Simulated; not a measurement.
# B on Rh(111), ontop start, 2x2 cell: photoemission fingerprints, part 2 of 4

Wanted: core-level shifts and unfolded surface bands for B on Rh(111), ontop start, 2x2 cell.

DFT, PBE, plane-wave PAW, scalar-relativistic; PAW set soft_1 (the session's first sound run).

So far, work function, upper face (eV): step 2 (the clean face) 5.14.

## (3) Relaxing the atoms

System of this step: BRh16. The cell holds 17 atoms: 1 B and 16 Rh. Cell: a = 5.416 Å, b = 5.416 Å, c = 23.584 Å, α = 90.0°, β = 90.0°, γ = 60.0°. It derives from Rh. How the cell was made: adsorbate; added: B; site: ontop; coverage 0.25 monolayer; cell: 2x2; on one face. Regions: ad, 1 atom (1 B); L1, 4 atoms (4 Rh); L2, 4 atoms (4 Rh); L3, 4 atoms (4 Rh); rest, 4 atoms (4 Rh). Vacuum lies along c.

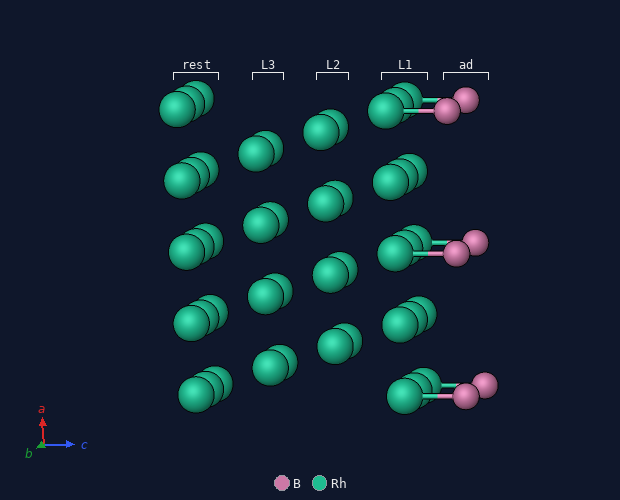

The cell of this step (boron pink, rhodium teal). 2×1×1 cells are drawn. Some periodic images of atoms are drawn too.

Levels and vacuum steps follow bond lengths, so the atoms are relaxed first. 8 atoms are held to stand for the bulk. A dipole correction cancels the field between unlike faces.

Contents of input.yaml:

```yaml
crystal:
  lattice:
    - [5.4164379439, 0.0, 0.0]
    - [2.7082189719, 4.6907728574, 0.0]
    - [0.0, 0.0, 23.583754593]
  atoms:
    - { symbol: B, position: [0.002836669, 0.0, 0.681984479] }
    - { symbol: Rh, position: [0.0, 0.0, 0.599300444] }
    - { symbol: Rh, position: [0.5, 0.0, 0.599300444] }
    - { symbol: Rh, position: [0.0, 0.5, 0.599300444] }
    - { symbol: Rh, position: [0.5, 0.5, 0.599300444] }
    - { symbol: Rh, position: [0.833333333, 0.333333333, 0.505538803] }
    - { symbol: Rh, position: [0.333333333, 0.333333333, 0.505538803] }
    - { symbol: Rh, position: [0.833333333, 0.833333333, 0.505538803] }
    - { symbol: Rh, position: [0.333333333, 0.833333333, 0.505538803] }
    - { symbol: Rh, position: [0.166666667, 0.166666667, 0.411777162] }
    - { symbol: Rh, position: [0.666666667, 0.166666667, 0.411777162] }
    - { symbol: Rh, position: [0.166666667, 0.666666667, 0.411777162] }
    - { symbol: Rh, position: [0.666666667, 0.666666667, 0.411777162] }
    - { symbol: Rh, position: [0.0, 0.0, 0.318015521] }
    - { symbol: Rh, position: [0.5, 0.0, 0.318015521] }
    - { symbol: Rh, position: [0.0, 0.5, 0.318015521] }
    - { symbol: Rh, position: [0.5, 0.5, 0.318015521] }
kpoints:
  mp_grid: { grid: [6, 6, 1] }
scf:
  occupations: { method: fermi_dirac, width: 0.05 }
  n_extra_bands: 14
hamiltonian:
  xc: pbe
  pseudopotentials: { kind: paw, paw: { folder: soft_1 } }
output:
  forces: true
  write_potential: true
  volumetric_format: []
efield:
  axis: 3
  dipole_correction: true
relax:
  f_tol: 0.03
  max_steps: 45
  constraints: [{ sites: [9, 10, 11, 12, 13, 14, 15, 16] }]
```

On the command line:

```bash
$ dft run input.yaml --threads 8 --pin off --max-ram 40960MiB --backend cuda --events-out ev --progress --plain --runs-dir out
```

Numbers of over 12 decimals in the logs are rounded to 6 here.

Log:

```text
[...]
concurrent solve slots: 7 of 8 are kept, ahead of what memory takes: no pass of the eigensolver takes more rounds on 7
[...]
Crystal: 17 atoms, lattice volume = 599.199 Å³
Basis set: ecut = 420 eV, 11629 PW (Γ), exchange–correlation on 80×80×320 points (8 copies of the dense FFT grid, shifted against one another)
Bands: 152, of which v1, the nominal top of the filled ones, is band 138 counted from 1 (137 counted from 0)
Symmetry: 1 space group operations
[...]
k-points: 20 of 36 (time reversal used)
[...]
SCF iter   1: F=—  HF=-102601.628787 eV  |F-HF|=—  |Δ(HF+E_count)|=         —  Δρ=6.55e-2  dr2=2.96e1  ethr=3.10e-3  p=0.000 e·Å  D=1.38e-5 V/Å  ΔV_dip=-0.00 eV  dr2_dipole=2.87e0  V_vac-E_F(+/−)=5.81/5.81 eV  ⟨swp⟩=7.3  Hψ=12331  notcnv=0
[...]
SCF iter   2: F=—  HF=-102605.713040 eV  |F-HF|=—  |Δ(HF+E_count)|=    4.08e0  Δρ=7.86e-2  dr2=3.98e1  ethr=3.10e-3  p=-0.050 e·Å  D=-1.52e-2 V/Å  ΔV_dip=0.36 eV  dr2_dipole=9.83e-2  V_vac-E_F(+/−)=5.62/5.26 eV  ⟨swp⟩=3.5  Hψ=8447  notcnv=0
[...]
SCF iter   9: F=-102594.296571 eV  HF=-102594.296581 eV  |F-HF|=9.87e-6  |Δ(HF+E_count)|=   1.99e-5  Δρ=3.65e-5  dr2=1.59e-5  ethr=8.18e-9  p=-0.057 e·Å  D=-1.72e-2 V/Å  ΔV_dip=0.40 eV  dr2_dipole=6.97e-7  V_vac-E_F(+/−)=5.56/5.15 eV  ⟨swp⟩=11.8  Hψ=34932  notcnv=0
SCF 1 converged in 9 iterations: F = -102594.296571 eV  dr2 = 1.59e-5
[...]
relax step   1: F+E_penalty+E_count = -102594.29657108 eV  Δ(F+E_penalty+E_count) = +0.000e0 eV  max|allowed force component| = 2.292e0 eV/Å  Δτ_max = 0.0000 Å  (9 SCF iters, dr2 threshold 2.25e-5 eV, accepted)
[...]
SCF 2 converged in 6 iterations: F = -102594.467662 eV  dr2 = 5.43e-5
[...]
relax step   3: F+E_penalty+E_count = -102594.53243634 eV  Δ(F+E_penalty+E_count) = -6.477e-2 eV  max|allowed force component| = 4.980e-1 eV/Å  Δτ_max = 0.0875 Å  (6 SCF iters, dr2 threshold 1.00e-4 eV, accepted)
[...]
SCF 5 converged in 6 iterations: F = -102594.659199 eV  dr2 = 3.81e-6
[...]
relax step   6: F+E_penalty+E_count = -102594.82775288 eV  Δ(F+E_penalty+E_count) = -1.686e-1 eV  max|allowed force component| = 7.631e-1 eV/Å  Δτ_max = 0.1975 Å  (5 SCF iters, dr2 threshold 5.13e-5 eV, accepted)
[...]
relax step   9: F+E_penalty+E_count = -102595.89462597 eV  Δ(F+E_penalty+E_count) = -3.954e-1 eV  max|allowed force component| = 8.126e-1 eV/Å  Δτ_max = 0.1945 Å  (6 SCF iters, dr2 threshold 1.00e-4 eV, accepted)
[...]
relax step  12: F+E_penalty+E_count = -102596.34234503 eV  Δ(F+E_penalty+E_count) = -1.682e-1 eV  max|allowed force component| = 7.981e-1 eV/Å  Δτ_max = 0.1944 Å  (6 SCF iters, dr2 threshold 1.00e-4 eV, accepted)
[...]
SCF 14 converged in 6 iterations: F = -102596.543842 eV  dr2 = 2.31e-5
[...]
relax step  15: F+E_penalty+E_count = -102596.54385924 eV  Δ(F+E_penalty+E_count) = -1.704e-5 eV  max|allowed force component| = 2.225e-2 eV/Å  Δτ_max = 0.0000 Å  (5 SCF iters, accepted)
[...]
--- Relaxed structure (15 steps of the walk, 15 accepted, 0 SCFs on fresh bases) ---
  F+E_penalty+E_count = -102596.54385924 eV   max|allowed force component| = 2.225e-2 eV/Å
  atoms:
    - { symbol: B, position: [0.332200, -0.163521, 0.646237] }
    - { symbol: Rh, position: [-0.014552, 0.00875822, 0.599185] }
    - { symbol: Rh, position: [0.506140, 0.00868436, 0.598939] }
    - { symbol: Rh, position: [-0.000312423, 0.501641, 0.595721] }
    - { symbol: Rh, position: [0.505666, 0.489119, 0.599073] }
    - { symbol: Rh, position: [0.834599, 0.335799, 0.504040] }
    - { symbol: Rh, position: [0.329746, 0.335786, 0.503973] }
    - { symbol: Rh, position: [0.834642, 0.830764, 0.503927] }
    - { symbol: Rh, position: [0.332772, 0.834465, 0.504384] }
    - { symbol: Rh, position: [0.166666667, 0.166667, 0.411777162] }
    - { symbol: Rh, position: [0.666666667, 0.166667, 0.411777162] }
    - { symbol: Rh, position: [0.166666667, 0.666666667, 0.411777162] }
    - { symbol: Rh, position: [0.666666667, 0.666666667, 0.411777162] }
    - { symbol: Rh, position: [0.0, 0.0, 0.318015521] }
    - { symbol: Rh, position: [0.5, 0.0, 0.318015521] }
    - { symbol: Rh, position: [2.7755575615628914e-17, 0.5, 0.318015521] }
    - { symbol: Rh, position: [0.5, 0.5, 0.318015521] }
```

The job ended after 16 s (1 × NVIDIA GB200 with 8 threads of Arm Neoverse V2, shared host; peak memory 1.5 GiB).

Step by step:

```csv
step,energy less that of the first step (eV),largest force component (eV/Å)
1,0.0000,2.2923
2,-0.1711,1.4986
3,-0.2359,0.4980
4,-0.2777,0.2474
5,-0.3626,0.4557
6,-0.5312,0.7631
7,-0.8126,1.1267
8,-1.2027,1.3468
9,-1.5981,0.8126
10,-1.7438,0.7759
11,-1.8776,0.6017
12,-2.0458,0.7981
13,-2.1910,0.5491
14,-2.2473,0.0215
15,-2.2473,0.0222
```

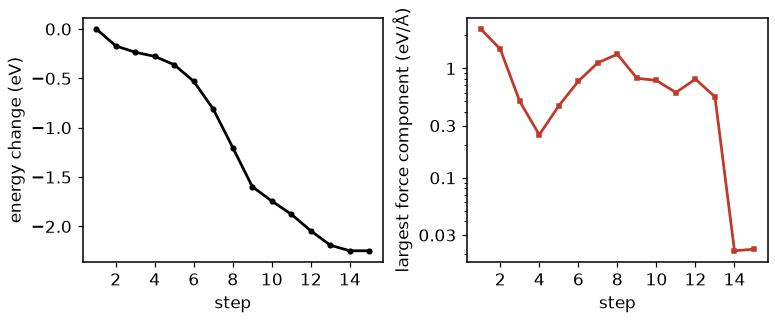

Energy and largest force along the relaxation.

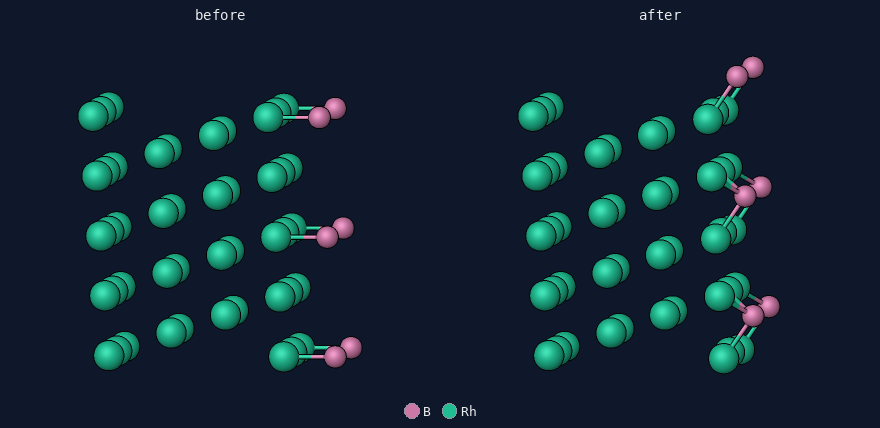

The structure before and after the relaxation, drawn at the same scale.

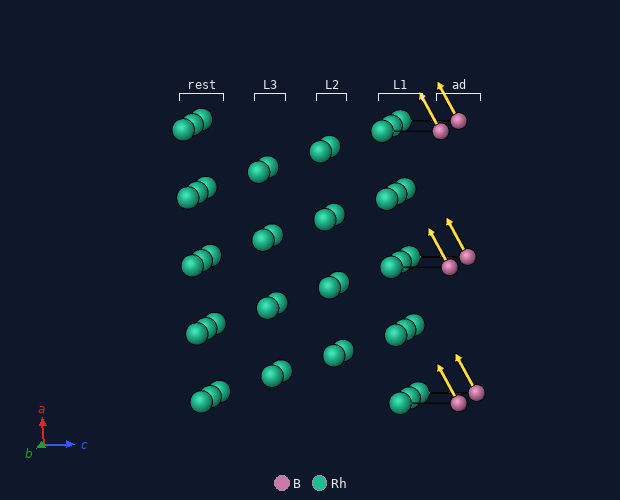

Displacements in the relaxation, scaled; the longest in the cell stands for 1.76 Å. 2×1×1 cells are drawn. Some periodic images of atoms are drawn too.

The atoms that moved most (Å):

| atom | dx | dy | dz | length |
| --- | --- | --- | --- | --- |
| B1 | 1.341 | -0.767 | -0.843 | 1.760 |
| Rh4 | 0.003 | 0.008 | -0.084 | 0.085 |
| Rh3 | 0.057 | 0.041 | -0.009 | 0.070 |
| Rh2 | -0.055 | 0.041 | -0.003 | 0.069 |
| Rh5 | 0.001 | -0.051 | -0.005 | 0.051 |
| Rh7 | -0.013 | 0.012 | -0.037 | 0.041 |
| Rh8 | 0.000 | -0.012 | -0.038 | 0.040 |
| Rh6 | 0.014 | 0.012 | -0.035 | 0.040 |

This step gave:

- free energy: -102596.5439 eV
- energy at zero smearing: -102596.4327 eV
- smearing term TS: 0.2223 eV
- Fermi energy: 5.053 eV
- symmetry operations: 1
- work function, upper face: 5.424 eV
- work function, lower face: 5.145 eV

The relaxation ends 132 meV an atom lower, with a largest force component of 0.022 eV/Å on the free atoms. Between step 2 and this run (17 atoms) the value for the work function, upper face moves from 5.14 eV to 5.42 eV (+5 %).

[end of part 2 of 4]

[Logs are printed without paths, hosts, clocks, repeated set-up lines and the standing remarks that a program may print on its own settings, such as how far it seeks lower states.]

[Hosts, paths, dates, database ids (printed as entryN), source tags and the programs' standing remarks are cut or masked in the printed files.]

[Maps of the electrostatic potential energy from the program leave out the sawtooth potential of an applied field or a dipole correction, so their vacuum need not be flat; work functions include it.]
